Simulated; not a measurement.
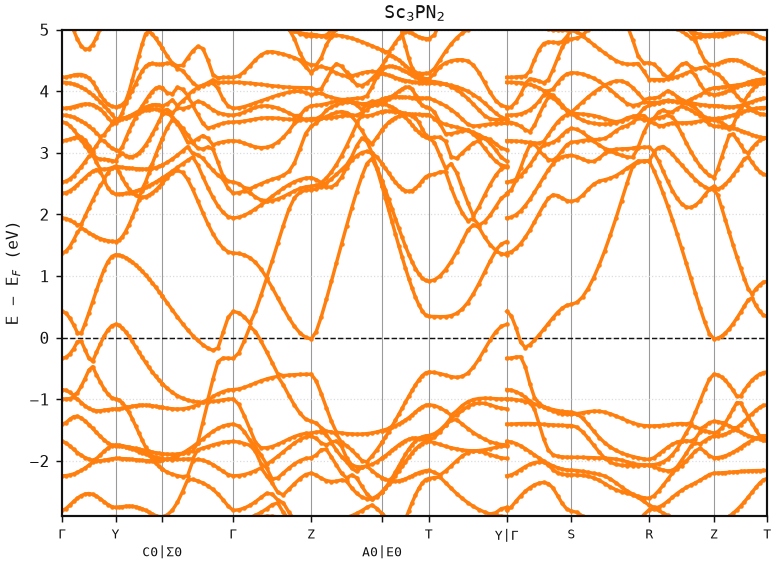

Band structure. Energies are counted from the Fermi level.

Input of the run:

```
crystal:
  lattice:
    - [2.4272385526, -5.3542821846, 0.0]
    - [2.4272385526, 5.3542821846, 0.0]
    - [0.0, 0.0, 3.6642316853]
  atoms:
    - { symbol: Sc, position: [0.5, 0.5, 0.0] }
    - { symbol: Sc, position: [0.1644711994, 0.8355288006, 0.5] }
    - { symbol: Sc, position: [0.8355288006, 0.1644711994, 0.5] }
    - { symbol: P, position: [0.0, 0.0, 0.0] }
    - { symbol: "N", position: [0.3525052916, 0.6474947084, 0.5] }
    - { symbol: "N", position: [0.6474947084, 0.3525052916, 0.5] }
basis:
  ecutwfc: 420
kpoints:
  mp_grid: { grid: [8, 8, 10] }
  band_path:
    path:
      - [[0.0, 0.0, 0.0], [-0.5, 0.5, 0.0], [-0.30137625, 0.69862375, 0.0]]
      - [[0.30137625, 0.30137625, 0.0], [0.0, 0.0, 0.0], [0.0, 0.0, 0.5], [0.30137625, 0.30137625, 0.5]]
      - [[-0.30137625, 0.69862375, 0.5], [-0.5, 0.5, 0.5], [-0.5, 0.5, 0.0]]
      - [[0.0, 0.0, 0.0], [0.0, 0.5, 0.0], [0.0, 0.5, 0.5], [0.0, 0.0, 0.5], [-0.5, 0.5, 0.5]]
    npoints: 14
hamiltonian:
  xc: pbe
scf:
  occupations: { method: gaussian, width: 0.1 }
  n_extra_bands: 15
output:
  forces: true
  stress: true
  eigenvalues: true
  populations: true
  dos: { projected: true, de: 0.02, nscf_kmesh: { grid: [10, 10, 12] } }
  bader: true
  write_density: true
  write_potential: true
  elf: true
  volumetric_format: npy
```

Command:
```bash
dft run input.yaml --threads 1 --pin off --max-ram 2560MiB --backend cpu --events-out ev --progress --plain --runs-dir out
```

**Does this material conduct, going by its bands?**

A metal: 2 bands cross the Fermi level along this path.

**By band count a gap could open at this filling. What closes it?**

The last band that the electron count would fill rises to 0.21 eV above the Fermi level at Y, leaving holes there, and the next band dips to 0.21 eV below it between Σ0 and Γ, holding electrons: an overlap of 0.42 eV, small enough to call it a semimetal.

**Which levels at T lie nearest to the Fermi level?**

At T the nearest levels lie 0.56 eV below and 0.34 eV above the Fermi level.

The structure is an invented one, so it need not be a known or stable phase.

Time and hardware: the PBE single point behind this (6 atoms in its input) took 2 min on one thread of Intel Xeon at 2.7 GHz, with a peak memory of 0.77 GiB. The host was shared, and the program was a development build.
